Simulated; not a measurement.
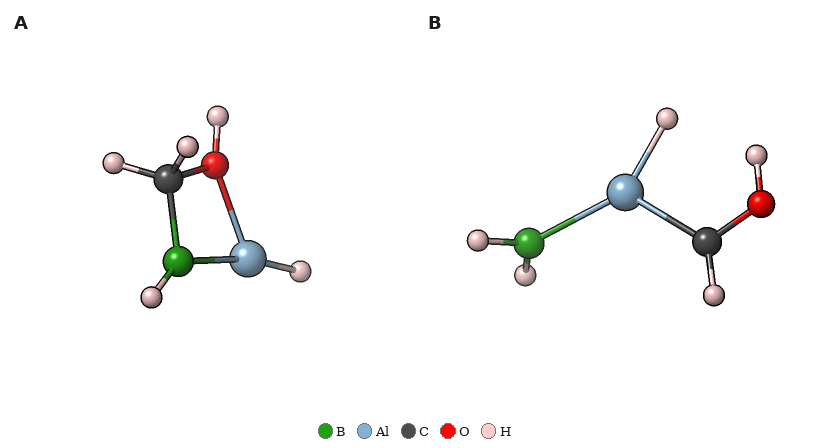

2 stationary structures of one formula. Charge +1, singlet. Geometries: PBE0-D4/def2-TZVP. Electronic energies: RHF-CCSD(T) (frozen core)/def2-TZVPP, without zero-point energy. No frequency run is at hand to confirm each as a minimum. Each is one conformer, not always the lowest.

Which is lowest in energy, and by how much?

Answer. A is lowest; B lies 51.7 kcal/mol above it.

Give E(B) − E(A) in kcal/mol at these levels too: PBE0-D4/def2-TZVPP; PBE0-D4/def2-TZVP; RHF-CCSD(T) (frozen core)/def2-TZVPP; B3LYP-D4/def2-TZVPP; r2SCAN-D4/def2-TZVPP; PBE-D4/def2-TZVPP; ωB97M-V/def2-TZVPP.

| level | E(B) − E(A) (kcal/mol) |
| --- | --- |
| PBE0-D4/def2-TZVPP | +54.7 |
| PBE0-D4/def2-TZVP | +54.6 |
| RHF-CCSD(T) (frozen core)/def2-TZVPP | +51.7 |
| B3LYP-D4/def2-TZVPP | +51.3 |
| r2SCAN-D4/def2-TZVPP | +54.8 |
| PBE-D4/def2-TZVPP | +52.8 |
| ωB97M-V/def2-TZVPP | +53.4 |

Timing: 14 timed runs behind this (inputs of 9 atoms) needed 3.6 to 68 s of wall time each (median 5.8 s), on 2 threads of Intel Xeon Platinum 8259CL. The hosts were shared with other jobs. The program was a development build.
